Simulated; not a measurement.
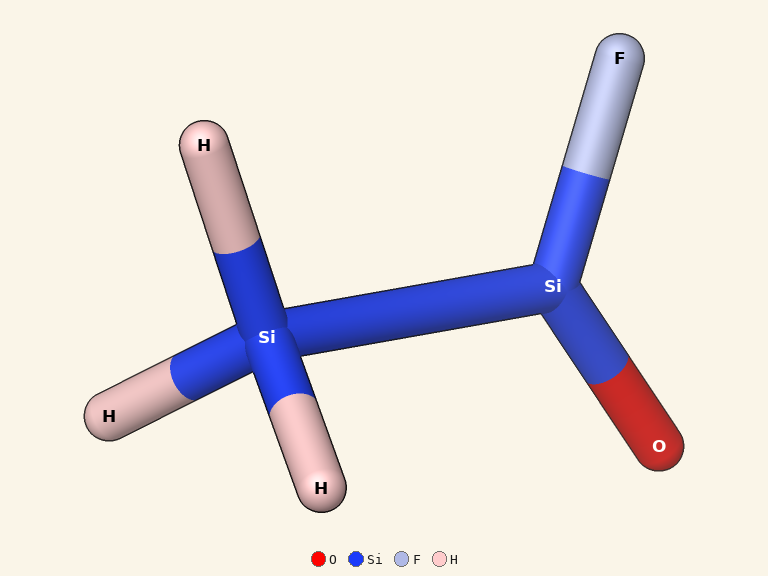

The geometry was computed by an optimisation with PBE0-D4/def2-TZVP. No frequency run is at hand to confirm it as a minimum. Properties computed with RKS PBE0-D4/def2-TZVPP.

Give the dispersion correction at this level.

Answer. −12.0 kJ/mol.

Estimate the HOMO energy (Kohn–Sham orbital).

Answer. −8.47 eV.

Estimate the LUMO energy (Kohn–Sham orbital).

Answer. −2.05 eV.

Time and hardware: the PBE0-D4/def2-TZVPP run behind this (7 atoms in its input) took 2.5 s on 2 threads of Arm Neoverse V2. The host was shared, so the time is rough. The program was a development build.
